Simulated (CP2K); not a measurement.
# C2H7FSi2 (SMILES F[SiH2]/C=C\[SiH3]) at GFN2-xTB

Aim: the energy change on altering one bond length of C2H7FSi2 at GFN2-xTB, from 2 runs. 

The results are computed with CP2K 2026.2.

2 further runs of the same task are left out: 1 that didn't finish, 1 set aside as unsound or not needed.

## Step 1: The structure to begin with

C2H7FSi2: 12 atoms, total charge 0, spin state singlet. SMILES: `F[SiH2]/C=C\[SiH3]`. The shape comes from a force field and isn't a relaxed structure. This is one conformer, not always the lowest.

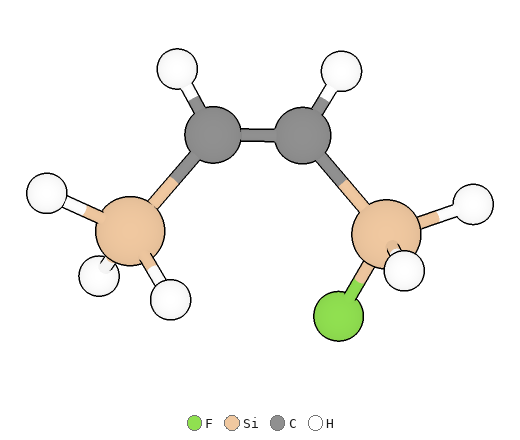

The structure, seen from a chosen angle (fluorine green, silicon light orange, carbon grey, hydrogen white).

## Step 2: A single-point energy at GFN2-xTB

qs.inp

```
&GLOBAL
  PROJECT_NAME qs
  RUN_TYPE ENERGY
  PRINT_LEVEL MEDIUM
&END

&FORCE_EVAL
  METHOD Quickstep
  &DFT
    ! Quickstep
    &QS
      METHOD XTB
      EPS_DEFAULT 1.0E-10
      &XTB
        GFN_TYPE TBLITE
        &TBLITE
          METHOD GFN2
        &END
        CHECK_ATOMIC_CHARGES F
      &END
    &END
    ! isolated system
    &POISSON
      PERIODIC NONE
      POISSON_SOLVER ANALYTIC
    &END
    &SCF
      SCF_GUESS ATOMIC
      EPS_SCF 1.0E-06
      MAX_SCF 150
      ADDED_MOS 4
      &DIAGONALIZATION
        ALGORITHM STANDARD
      &END
      &MIXING
        METHOD DIRECT_P_MIXING
        ALPHA 0.4
      &END
    &END
    &PRINT
      &MOMENTS
        PERIODIC F
        REFERENCE COM
        MAX_MOMENT 1
      &END
      &MO ON
        ENERGIES T
        OCCUPATION_NUMBERS T
        NDIGITS 6
        &EACH
          QS_SCF 0
        &END
        ADD_LAST NUMERIC
      &END
      &HIRSHFELD OFF
      &END
    &END
  &END
  &SUBSYS
    ! box in angstrom
    &CELL
      ABC 21.2 20.3 20.3
      PERIODIC NONE
    &END
    &COORD
      UNIT bohr
      F     -3.4547973     2.0201172    -1.9872360
      Si    -2.6380577     2.3986294     0.9762325
      C     -0.8843918    -0.4917067     2.0085899
      C      0.9703744    -1.7417606     0.9082024
      Si     2.5358235    -1.2929506    -2.2037986
      H     -4.9257601     2.7578663     2.5123909
      H     -0.9384380     4.6177348     1.1754096
      H     -1.6223299    -1.0421840     3.8682694
      H      1.6567229    -3.4351441     1.8230188
      H      3.0116565     1.3205406    -2.6705610
      H      0.9690516    -2.3525201    -4.3284177
      H      4.9758379    -2.6550652    -2.1966176
    &END
    &TOPOLOGY
      &CENTER_COORDINATES
      &END
    &END
  &END
&END
```

The run is started by

```bash
$ OMP_NUM_THREADS=1 cp2k.psmp -i qs.inp > qs.out 2>&1
```

Output:

```text
CP2K| version string:                                       CP2K version 2026.2
[...]
 GLOBAL| Method name                                                        CP2K
[...]
 GLOBAL| Run type                                                         ENERGY
[...]
                             - Atoms:                                         12
[...]
                             - Spherical basis functions:                     37
[...]
 Number of electrons:                                                         30
[...]
  *** SCF run converged in    20 steps ***
[...]
  Fermi energy:                                                -0.28928242633160
[...]
 TB_DIPOLE| Moment [Debye]          0.57780049       0.40568291       1.10935443
 TB_DIPOLE| Derivative [a.u.]       0.00000000       0.00000000       0.00000000
[...]
 ENERGY| Total FORCE_EVAL ( QS ) energy [hartree]            -16.055494845371271
[...]
```

It took 0.53 s on 1 thread of Arm Neoverse N1, shared host; peak memory 0.14 GiB.

## Step 3: The distorted shape at the same level

calc.inp

```
&GLOBAL
  PROJECT calc
  RUN_TYPE ENERGY
  PRINT_LEVEL MEDIUM
&END GLOBAL

&FORCE_EVAL
  METHOD QS
  &DFT
    CHARGE 0
    MULTIPLICITY 1
    &QS
      METHOD XTB
      EPS_DEFAULT 1.0E-10
      &XTB
        GFN_TYPE TBLITE
        &TBLITE
          METHOD GFN2
        &END TBLITE
        CHECK_ATOMIC_CHARGES F
      &END XTB
    &END QS
    &POISSON
      PERIODIC NONE
      POISSON_SOLVER ANALYTIC
    &END POISSON
    &SCF
      SCF_GUESS ATOMIC
      EPS_SCF 1.0E-06
      MAX_SCF 150
      ADDED_MOS 4
      &DIAGONALIZATION
        ALGORITHM STANDARD
      &END DIAGONALIZATION
      &MIXING
        METHOD DIRECT_P_MIXING
        ALPHA 0.4
      &END MIXING
    &END SCF
    &PRINT
      &MOMENTS
        PERIODIC F
        REFERENCE COM
        MAX_MOMENT 1
      &END MOMENTS
      &MO ON
        ENERGIES T
        OCCUPATION_NUMBERS T
        NDIGITS 6
        &EACH
          QS_SCF 0
        &END EACH
        ADD_LAST NUMERIC
      &END MO
      &HIRSHFELD OFF
      &END HIRSHFELD
    &END PRINT
  &END DFT
  &SUBSYS
    &CELL
      ABC [angstrom] 21.6 20.8 20.3
      PERIODIC NONE
    &END CELL
    &COORD
      UNIT bohr
      F     -4.0686200     3.0318010    -2.3485856
      Si    -3.2518804     3.4103131     0.6148829
      C     -0.8843918    -0.4917067     2.0085899
      C      0.9703744    -1.7417606     0.9082024
      Si     2.5358235    -1.2929506    -2.2037986
      H     -5.5395828     3.7695501     2.1510412
      H     -1.5522607     5.6294185     0.8140600
      H     -1.6223299    -1.0421840     3.8682694
      H      1.6567229    -3.4351441     1.8230188
      H      3.0116565     1.3205406    -2.6705610
      H      0.9690516    -2.3525201    -4.3284177
      H      4.9758379    -2.6550652    -2.1966176
    &END COORD
    &TOPOLOGY
      &CENTER_COORDINATES
      &END CENTER_COORDINATES
    &END TOPOLOGY
  &END SUBSYS
&END FORCE_EVAL
```

The run is started by

```bash
$ OMP_NUM_THREADS=1 cp2k.psmp -i calc.inp -o calc.out
```

Output:

```text
CP2K| version string:                                       CP2K version 2026.2
[...]
 GLOBAL| Method name                                                        CP2K
[...]
 GLOBAL| Run type                                                         ENERGY
[...]
                             - Atoms:                                         12
[...]
                             - Spherical basis functions:                     37
[...]
 Number of electrons:                                                         30
[...]
  *** SCF run converged in    27 steps ***
[...]
  Fermi energy:                                                -0.27504211751601
[...]
 TB_DIPOLE| Moment [Debye]          0.14269673       0.73569494       1.39074279
 TB_DIPOLE| Derivative [a.u.]       0.00000000       0.00000000       0.00000000
[...]
 ENERGY| Total FORCE_EVAL ( QS ) energy [hartree]            -15.995672213293892
[...]
```

Wall time 0.55 s (1 thread of Arm Neoverse N1, shared host); peak memory 0.14 GiB.

## Step 4: What came out

Level: GFN2-xTB.

| quantity | value |
| --- | --- |
| first shape: total energy | -16.05549 Eh |
| first shape: dipole moment (from atomic charges alone) | 1.31 D |
| first shape: HOMO energy | -10.50 eV |
| first shape: LUMO energy | -6.98 eV |
| first shape: HOMO–LUMO gap | 3.52 eV |
| distorted shape: total energy | -15.99567 Eh |
| distorted shape: dipole moment (from atomic charges alone) | 1.58 D |
| distorted shape: HOMO energy | -9.79 eV |
| distorted shape: LUMO energy | -6.59 eV |
| distorted shape: HOMO–LUMO gap | 3.21 eV |
| energy change with the Si2–C3 bond stretched from 1.871 to 2.525 Å | 1.628 eV |

What this shows: With the Si2–C3 bond stretched from 1.871 to 2.525 Å the energy rises by 1.63 eV (38 kcal/mol). The first shape isn't relaxed at this level, so the change isn't measured from a minimum. The dipole (first shape) comes from point charges on the atoms alone, without atomic dipoles, so it is partial. The dipole (distorted shape) comes from point charges on the atoms alone, without atomic dipoles, so it is partial.
